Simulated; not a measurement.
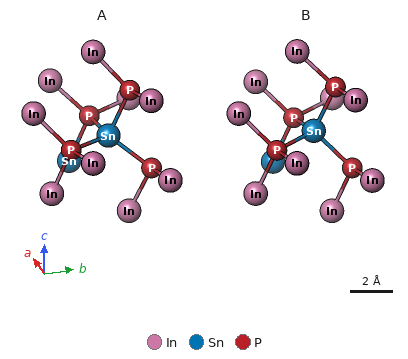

Two geometries of a defect cell of composition In$_{30}$Sn$_{2}$P$_{32}$, drawn at one scale. One is the start of a relaxation, the other its converged end. A ball-and-stick model of the atoms within 4.2 Å of the atom that moves most (axes of the cell of the calculation (origin shifted)), seen from a free direction.

Level of theory: DFT, PBEsol, PAW, plane waves. Set-up: plane-wave cutoff 420 eV; k-point mesh 1 × 1 × 1; mesh shifted by (0.25, 0.25, 0.25); collinear spin; atoms relaxed in a fixed cell; force threshold 0.03 eV/Å; at most 80 steps.

Which of the two is the end point?

Answer. Structure A is the relaxed one. The atoms of the start lie slightly off their symmetric places, so part of the fall in energy undoes that. The energy falls by 0.511 eV per cell of the calculation in 7 geometry steps. Largest force component: 0.72 eV/Å at the start, 0.019 eV/Å at the end. The atom that moves furthest is a Sn atom (0.26 Å along [−3 −2 −3]). By element the largest moves are Sn 0.26 Å, P 0.18 Å, In 0.11 Å. The cell stays as it was. Among the contacts that change: P–Sn 2.493 → 2.587 Å, P–Sn 2.567 → 2.639 Å, P–Sn 2.556 → 2.625 Å, In–P 2.520 → 2.562 Å. Bond angles that change, for instance: In–P–Sn 110.1° → 99.9°, Sn–P–Sn 108.4° → 99.3°, P–Sn–P 110.2° → 102.2°. The program noted that the starting moments weren't kept. The run took 11 s on 1 × NVIDIA GB200 with 8 threads of Arm Neoverse-V2, peak memory 2.1 GiB.
